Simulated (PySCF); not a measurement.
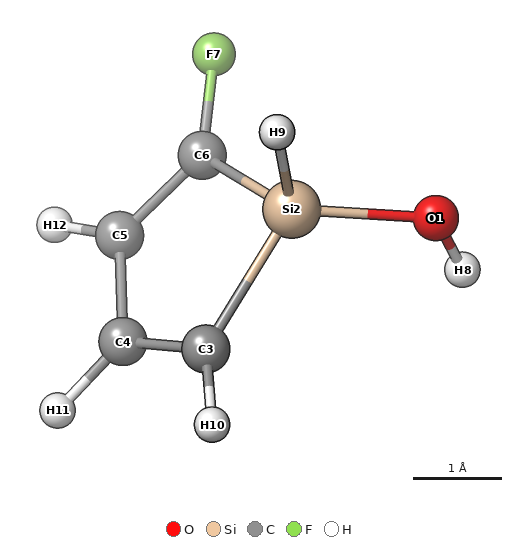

Fig. 1: The structure (ball-and-stick view, seen at a tilt; atoms are numbered from 1 in the order of the input). Bond lengths as drawn: C–C 1.34 to 1.48 Å, C–F 1.33 Å, C–H 1.09 to 1.10 Å, C–Si 1.87 to 1.90 Å, H–O 0.96 Å, H–Si 1.49 Å and O–Si 1.66 Å.

# What a change does: NMR shielding calculation on C₄H₅FOSi

System: C₄H₅FOSi.
Method of run A: GIAO PBE0/6-31G* NMR shielding, non-relativistic, gas phase (PySCF 2.14.0).

The geometry comes from this level: PBE0-D3(BJ)/def2-SVP. Text and figures count atoms from 1; the logs count them from 0 in places.

## Input, run A
```
{"job": {"kind": "nmr", "xc": "PBE0", "basis": "6-31G*", "pop": true}, "charge": 0, "multiplicity": 1}
O      2.196910    -1.261486    -0.111919
Si     0.628451    -0.977390     0.358506
C     -0.654597    -0.725691    -0.975380
C     -1.223423     0.481272    -0.763188
C     -0.725787     1.316210     0.354876
C      0.268152     0.754090     1.062717
F      0.849504     1.338488     2.104203
H      2.550644    -0.693494    -0.802771
H      0.321394    -2.049012     1.340532
H     -0.985564    -1.387731    -1.777720
H     -2.041498     0.870707    -1.380168
H     -1.147010     2.301864     0.571422
```

The first line tells a small driver script what to run in PySCF; the rest is the geometry in Å.

Command:
```bash
OMP_NUM_THREADS=1 python <driver script> task.json out
```

Hardware: 1 CPU thread, shared host.

## Output (run A)
```
coarse grid: 11240 points
cycle   1  E = -619.4009715070  dE =  1.047e+00  |g| = 8.063e-01  |ddm| = 3.418e+00
cycle   2  E = -619.2381081070  dE =  1.629e-01  |g| = 1.215e+00  |ddm| = 1.490e+00
cycle   3  E = -619.5239320860  dE = -2.858e-01  |g| = 1.327e-01  |ddm| = 1.019e+00
cycle   4  E = -619.5281555612  dE = -4.223e-03  |g| = 3.365e-02  |ddm| = 1.637e-01
cycle   5  E = -619.5284151601  dE = -2.596e-04  |g| = 8.668e-03  |ddm| = 3.661e-02
cycle   6  E = -619.5284274637  dE = -1.230e-05  |g| = 4.886e-03  |ddm| = 1.125e-02
cycle   7  E = -619.5284334691  dE = -6.005e-06  |g| = 7.222e-04  |ddm| = 4.600e-03
final grid: 106432 points
cycle   8  E = -619.4742216411  dE = -1.684e-05  |g| = 7.764e-03  |ddm| = 1.721e-02
cycle   9  E = -619.4742070698  dE =  1.457e-05  |g| = 1.156e-02  |ddm| = 1.665e-02
cycle  10  E = -619.4742358983  dE = -2.883e-05  |g| = 1.190e-03  |ddm| = 1.012e-02
cycle  11  E = -619.4742362037  dE = -3.055e-07  |g| = 2.186e-04  |ddm| = 1.174e-03
cycle  12  E = -619.4742362117  dE = -7.977e-09  |g| = 1.255e-04  |ddm| = 2.806e-04
cycle  13  E = -619.4742362158  dE = -4.083e-09  |g| = 2.462e-05  |ddm| = 1.360e-04
cycle  14  E = -619.4742362159  dE = -1.316e-10  |g| = 9.823e-06  |ddm| = 3.020e-05
converged SCF energy = -619.4742362159

GIAO shielding tensors (ppm)
atom      isotropic    diamagn.    paramagn.     s11        s22        s33       span
  0 O      317.367     389.526     -72.159    279.908    308.637    363.556     83.648
  1 Si     425.808     883.397    -457.589    392.026    425.227    460.172     68.146
  2 C       86.043     261.246    -175.204    -10.894     88.199    180.823    191.718
  3 C       50.595     255.150    -204.555    -64.102     55.646    160.241    224.342
  4 C       77.776     258.719    -180.942    -22.208     98.943    156.594    178.802
  5 C       26.501     257.604    -231.102    -61.424     48.626     92.302    153.725
  6 F      309.707     470.500    -160.792    199.371    238.561    491.191    291.820
  7 H       31.207      28.928       2.279     23.378     26.823     43.420     20.041
  8 H       26.648      29.377      -2.730     23.764     24.570     31.610      7.846
  9 H       26.966      29.657      -2.691     25.318     26.866     28.715      3.398
 10 H       25.277      28.787      -3.510     23.092     24.738     28.002      4.909
 11 H       26.295      29.351      -3.055     23.478     25.784     29.624      6.146
```

For run B the input was changed thus:
```diff
-"basis": "6-31G*"
+"basis": "pcSseg-0"
```

What does this change do to the results?

The total energy of run B is 673.0 kcal/mol higher, which measures the change of settings and not a stability. The HOMO goes from −6.39 to −6.90 eV. The LUMO goes from −1.52 to −1.94 eV. The dipole moment goes from 2.28 to 2.59 D. Of all shieldings, the largest change is that of Si2, by −59.7 ppm. The number of SCF iterations is the same. The basis functions go from 112 to 77.

## Output (run B)
```
coarse grid: 11240 points
cycle   1  E = -618.3171413122  dE =  1.010e+00  |g| = 7.446e-01  |ddm| = 4.054e+00
cycle   2  E = -618.1507303379  dE =  1.664e-01  |g| = 1.187e+00  |ddm| = 2.750e+00
cycle   3  E = -618.4245515890  dE = -2.738e-01  |g| = 9.577e-02  |ddm| = 1.896e+00
cycle   4  E = -618.4266632650  dE = -2.112e-03  |g| = 3.826e-02  |ddm| = 2.101e-01
cycle   5  E = -618.4269395594  dE = -2.763e-04  |g| = 1.112e-02  |ddm| = 4.920e-02
cycle   6  E = -618.4269641480  dE = -2.459e-05  |g| = 3.469e-03  |ddm| = 1.641e-02
cycle   7  E = -618.4269670764  dE = -2.928e-06  |g| = 1.114e-03  |ddm| = 5.502e-03
final grid: 106432 points
cycle   8  E = -618.4017961853  dE = -1.890e-05  |g| = 4.459e-03  |ddm| = 1.886e-02
cycle   9  E = -618.4017942171  dE =  1.968e-06  |g| = 5.340e-03  |ddm| = 1.240e-02
cycle  10  E = -618.4018005789  dE = -6.362e-06  |g| = 1.038e-03  |ddm| = 7.740e-03
cycle  11  E = -618.4018008186  dE = -2.397e-07  |g| = 1.447e-04  |ddm| = 1.340e-03
cycle  12  E = -618.4018008218  dE = -3.254e-09  |g| = 8.869e-05  |ddm| = 2.646e-04
cycle  13  E = -618.4018008236  dE = -1.777e-09  |g| = 1.384e-05  |ddm| = 1.141e-04
cycle  14  E = -618.4018008236  dE = -4.252e-11  |g| = 4.507e-06  |ddm| = 2.477e-05
converged SCF energy = -618.4018008236

GIAO shielding tensors (ppm)
atom      isotropic    diamagn.    paramagn.     s11        s22        s33       span
  0 O      345.993     395.656     -49.664    273.389    355.582    409.006    135.618
  1 Si     366.101     875.810    -509.709    318.238    365.352    414.713     96.475
  2 C       70.752     267.758    -197.006    -41.744     71.947    182.052    223.796
  3 C       32.508     259.672    -227.164    -97.665     34.623    160.566    258.231
  4 C       58.017     261.169    -203.151    -59.387     81.252    152.186    211.573
  5 C        4.456     264.913    -260.457    -96.096     30.231     79.234    175.329
  6 F      286.523     466.180    -179.658    130.513    190.072    538.983    408.470
  7 H       32.418      29.261       3.158     24.575     27.713     44.967     20.392
  8 H       26.776      27.112      -0.335     23.222     24.459     32.648      9.426
  9 H       27.285      31.330      -4.046     26.024     26.912     28.918      2.895
 10 H       25.850      29.391      -3.541     24.100     25.214     28.235      4.134
 11 H       26.715      29.819      -3.104     23.785     25.850     30.510      6.724
```

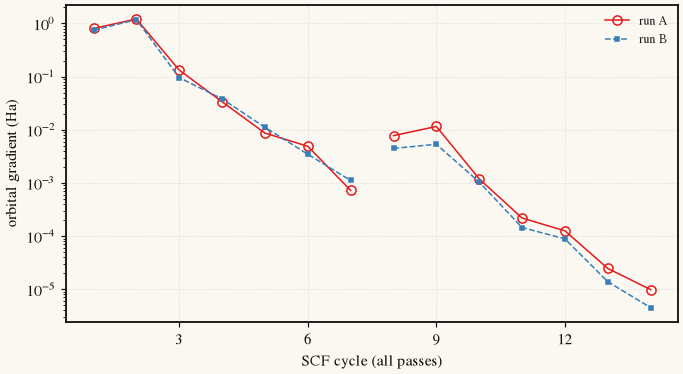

Fig. 2: Convergence of the two runs: orbital gradient against the SCF cycle. A break in a curve parts two SCF passes (coarse and final grid). Run A takes 14 cycles in all, and run B takes 14.

## The two runs side by side

| quantity | run A | run B |
| --- | --- | --- |
| outcome | converged | converged |
| total energy (hartree) | −619.474236 | −618.401801 |
| HOMO (eV) | −6.39 | −6.90 |
| LUMO (eV) | −1.52 | −1.94 |
| dipole moment (D) | 2.28 | 2.59 |
| shielding of O1 (ppm) | 317.4 | 346.0 |
| shielding of Si2 (ppm) | 425.8 | 366.1 |
| shielding of C3 (ppm) | 86.0 | 70.8 |
| shielding of C4 (ppm) | 50.6 | 32.5 |
| shielding of C5 (ppm) | 77.8 | 58.0 |
| shielding of C6 (ppm) | 26.5 | 4.5 |
| shielding of F7 (ppm) | 309.7 | 286.5 |
| SCF iterations | 14 | 14 |
| basis functions | 112 | 77 |
| wall time (shared host) | 14 s | 8.2 s |

Hardware used for the timed runs behind this: one thread of Arm Neoverse V1. The machines were shared with other jobs.
